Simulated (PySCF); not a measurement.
C$_{2}$H$_{8}$S$_{2}$Zn$_{2}$ ((HZn-mu-SMe)2)

The calculation's input:

```
{"job": {"kind": "uv", "xc": "B3LYP", "basis": "def2-SVPD", "ip": true, "nstates": 15}, "charge": 0, "multiplicity": 1}
Zn     1.425601     0.578998    -0.137226
H      2.374684     0.869861    -1.333522
S      0.918657    -1.324504     1.184565
C      1.158265    -2.801898     0.147856
Zn    -1.258716    -0.484165     0.755789
H     -2.626045    -1.092438     0.333292
S     -0.356147     1.697714     0.943348
C     -1.194839     2.786578    -0.249995
H      0.817112    -2.643755    -0.883085
H      0.596899    -3.636610     0.588537
H      2.226530    -3.055193     0.139536
H     -0.582246     3.686229    -0.395465
H     -1.352216     2.294996    -1.218293
H     -2.166959     3.080368     0.167873
```

Run with:

```sh
OMP_NUM_THREADS=1 python probes_run.py task.json out
```

Geometry: PBE0-D3(BJ)/def2-SVP.

Method: B3LYP/def2-SVPD, SCF density, gas phase (PySCF 2.14.0).

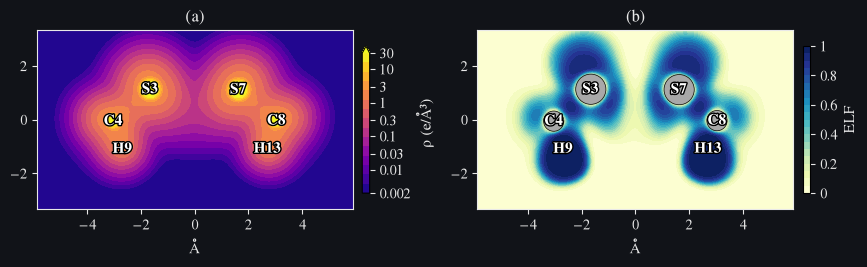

Figure 1. (a) electron density; (b) ELF on the plane of atoms S7, C8 and H13. Grey discs cover the atomic cores in the ELF map.

What does the map show?

- The plane passes through S, C and H nuclei.
- C–S (1.82 Å): the density is about 1.2 e/Å³ at the midpoint; the ELF peaks at about 0.95 between the atoms, as expected for localised, covalent bonding.
- C–H (1.10 Å): ρ is about 1.9 e/Å³ halfway; the ELF climbs to about 1 towards the hydrogen, as it does in any bond to H; an ordinary covalent bond to hydrogen.
- The ELF also peaks beside S3 and S7, away from the bonds: lone-pair regions.

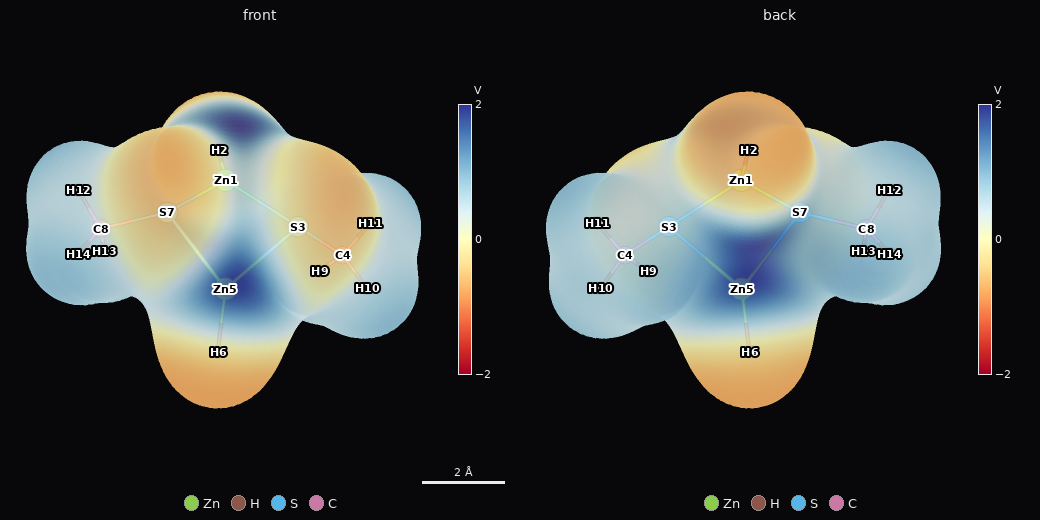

Figure 2. The molecular electrostatic potential painted on the density surface at 0.002 e/bohr³, seen from the front and from behind; the colour scale runs from red (negative) to blue (positive).

Which sites attract a positive test charge, and which a negative one?

A positive charge is drawn to the negative regions and a negative charge to the positive ones. The most negative region (about −0.7 V) lies over H2 and H6, the most positive (about +1.9 V) over Zn1 and Zn5.

The TDDFT B3LYP/def2-SVPD run behind this (14 atoms in its input) needed 4.4 min of wall time on one thread of Arm Neoverse V2, with a peak memory of 1.2 GiB. The host was shared with other jobs, which can slow a run.
